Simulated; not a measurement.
# Run report: C, single-point calculation

The run: single-point calculation of C (Fd-3m, 2 atoms in the cell). Method and program: DFT, PBE, plane waves, PAW.

The structure was built on a prototype by a generator. The geometry comes from this level: r2SCAN.

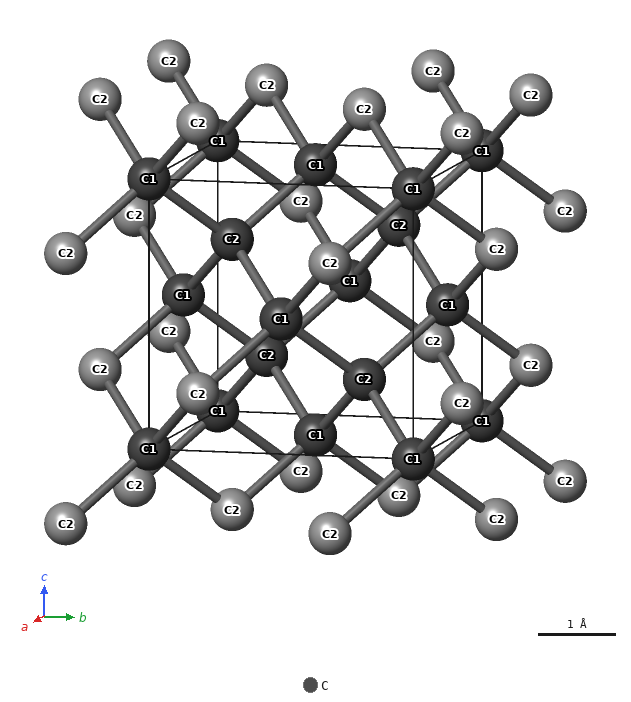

Fig. 1: The input geometry (ball-and-stick view of the cell 4 times as large as that of the calculation, set on its symmetry axes, seen slightly off an axis; neighbours outside the cell are drawn fainter; atoms are numbered from 1 in the order of the input).

Input:
```yaml
crystal:
  lattice:
    - [0.0, 1.7801241411, 1.7801241411]
    - [1.7801241411, 0.0, 1.7801241411]
    - [1.7801241411, 1.7801241411, 0.0]
  atoms:
    - { symbol: C, position: [0.0, 0.0, 0.0] }
    - { symbol: C, position: [0.25, 0.25, 0.25] }
kpoints:
  mp_grid: { grid: [8, 8, 8] }
hamiltonian:
  xc: pbe
scf:
  occupations: { method: fixed }
  n_extra_bands: 4
  max_iter: 77
output:
  forces: true
  stress: true
  eigenvalues: true
total_charge: 0.1
```

Run on 4 threads of Arm Neoverse V1, 24 GiB of memory available, shared host.

Command:
```bash
dft run input.yaml --threads 4 --pin off --max-ram 3686MiB --backend cpu --events-out ev --progress --plain --runs-dir out
```

The program's output:
```
Error: inconsistent input (total_charge, scf.occupations.method): 0.1 gives a fractional electron count (7.900) which fixed/explicit occupations and the σ = 0 step fill (a smearing width below the step floor) cannot realise — use a smearing method with a finite width, such as fermi_dirac, or give a charge that leaves a whole count
```

Outcome:

```tsv
quantity	value
outcome	refused by the program
space group (tolerance 0.01 Å)	Fd-3m (227)
```

What went wrong:

Some settings of this run were drawn to be unusual or wrong. The program refused the input: “inconsistent input (total_charge, scf.occupations.method): 0.1 gives a fractional electron count (7.900) which fixed/explicit occupations and the σ = 0 step fill (a smearing width below the step floor) cannot realise — use a smearing method with a finite width, such as fermi_dirac, or give a charge that leaves a whole count”

Timing: the run behind this (2 atoms in its input) lasted 0.03 s of wall time on 4 threads of Arm Neoverse V1. The machine was shared, so the time is rough. The program was a development build.
